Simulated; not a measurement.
# Relaxation of MoPt2F4, part 2 of 2

Wanted: the geometry at rest of MoPt2F4 (a structure type of another compound, with these elements put in), relaxing cell and atoms, and its electronic structure there.

DFT, r2SCAN, no spin polarisation, plane waves, PAW. Relaxing cell and atoms.

### Step 5. Total and projected density of states

States per cell by energy window, from dos.tsv and pdos.tsv (tetrahedra; eV from the Fermi level):

| from | to | total | F p | Mo d | Pt s | Pt d |
| --- | --- | --- | --- | --- | --- | --- |
| -9.0 | -8.0 | 2.09 | 1.36 | 0.32 | 0.15 | 0.21 |
| -8.0 | -7.0 | 13.86 | 10.07 | 1.68 | 0.37 | 1.41 |
| -7.0 | -6.0 | 9.45 | 6.74 | 1.64 | 0.09 | 0.87 |
| -6.0 | -5.0 | 19.14 | 16.08 | 0.58 | 0.27 | 1.89 |
| -5.0 | -4.0 | 9.99 | 4.83 | 1.00 | 0.21 | 3.72 |
| -4.0 | -3.0 | 11.77 | 2.64 | 1.18 | 0.54 | 6.87 |
| -3.0 | -2.0 | 11.77 | 1.76 | 0.65 | 0.10 | 9.02 |
| -2.0 | -1.0 | 7.57 | 0.42 | 0.62 | 1.63 | 4.55 |
| -1.0 | 0.0 | 6.37 | 0.22 | 0.11 | 0.22 | 5.80 |
| 0.0 | 1.0 | 6.49 | 0.83 | 3.77 | 0.11 | 1.53 |
| 1.0 | 2.0 | 8.42 | 1.01 | 4.06 | 0.37 | 2.52 |
| 2.0 | 3.0 | 3.08 | 0.34 | 1.10 | 0.43 | 0.78 |
| 3.0 | 4.0 | 1.01 | 0.10 | 0.28 | 0.33 | 0.07 |

On the mesh the valence top lies at -0.34 eV and the conduction bottom at 0.34 eV on this scale.

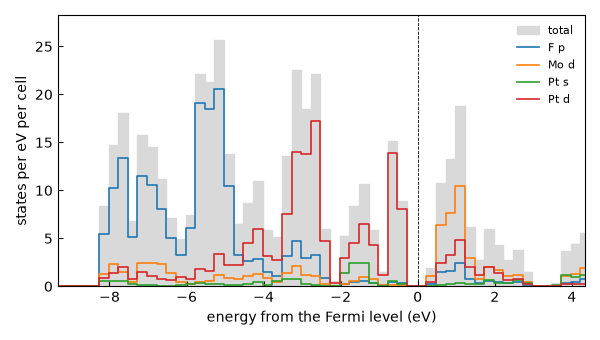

Total and projected density of states, in bins of 0.25 eV.

### Step 6. Atomic charges

Gathered by element (positive charge: electrons given up): Löwdin charges also hold the electrons that the projection spills.

| element | atoms | Löwdin charge (e) |
| --- | --- | --- |
| Pt | 4 | +0.42 to +0.50 |
| Mo | 2 | +1.35 |
| F | 8 | -0.55 to -0.38 |

Löwdin charges rest on a small set of atomic orbitals that misses 0.5 % of the electrons, so they need not add up to the cell's charge and can differ from Bader's even in sign.

### Step 7. Maps of the fields

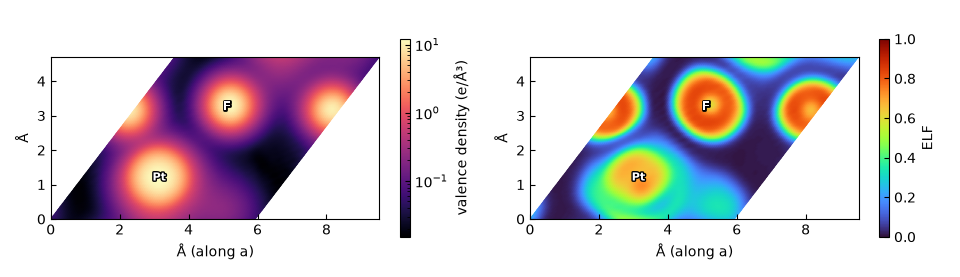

Valence density (left, log scale) and ELF (right) in the plane spanned by a and b at height 0.841 along c (axes of the input's cell); atoms within 0.2 Å are lettered. Near the nuclei they are pseudo-fields.

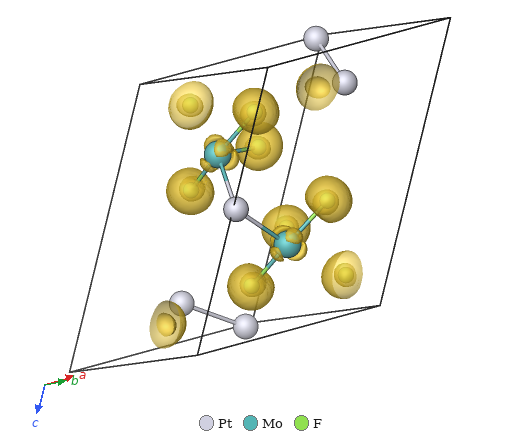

Surface of ELF = 0.76 in one cell.

Scans along the contacts give these minima of the density:

| contact | length (Å) | minimum at (fraction) | density (e/Å³) | ELF |
| --- | --- | --- | --- | --- |
| Mo5–F7 | 1.849 | deep in a PAW sphere | – | – |
| Pt3–Mo5 | 2.260 | 0.53 | 1.020 | 0.37 |

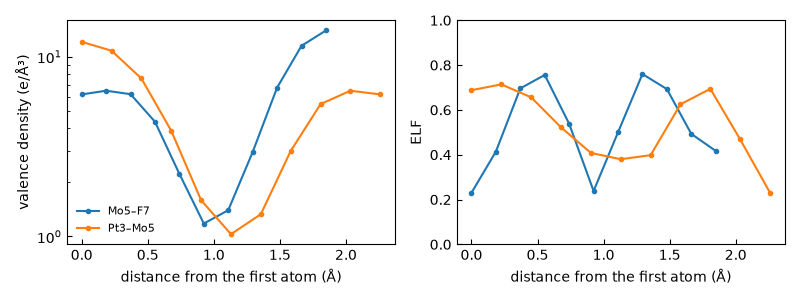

Smooth valence density and ELF along the contacts, at tenths of each length.

### Step 8. Outcome

This closing draws on all 2 parts.

```
                                      quantity                                                                        value
                                         moves                                                                           32
                                 energy gained                                                              1689.3 meV/atom
                                  largest move                                                                  0.84 Å (Mo)
          space group (0.01 Å), before / after                                                                      C2 / C2
                                          cell  a = 5.933 Å, b = 5.933 Å, c = 9.629 Å, α = 116.13°, β = 116.13°, γ = 52.57°
                                        volume                                                       16.74 Å³/atom (+0.2 %)
                           pressure at the end                                                                     0.00 GPa
formation energy (elements from separate runs)                                                                -1.36 eV/atom
                                    gap (mesh)                                                              0.69 eV, direct
```

The volume grew by 0.2 %, and the largest move of an atom is 0.84 Å apart from the change of the cell; the energy fell by 1689.3 meV per atom. The shape changed more than that tells: the edges moved by +1, +1, +26 %. There is a gap of 0.69 eV, direct at the points sampled; within 0.7 eV of the edges the states project mainly on Pt d (91 %) below and Mo d (58 %), Pt d (24 %) and F p (13 %) above. The run has no spin-orbit coupling, which matters for the gap with elements this heavy. Set against separate runs on the elements (Pt fcc, Mo bcc, F2 molecule), it forms at -1.36 eV per atom, which says nothing yet of rival compounds.

The gaps are Kohn-Sham values of a semilocal functional, not quasiparticle or optical gaps. Such gaps usually fall short of the measured ones.

Run time: the run behind this (14 atoms in its input) took 51 min of wall time on 2 threads of Arm Neoverse V1, with a peak memory of 1.3 GiB. Launch command: `dft run input.yaml --threads 2 --pin off --max-ram 2560MiB --backend cpu --events-out ev --progress --plain --runs-dir out`. The host was shared with other jobs. The program was a development build.
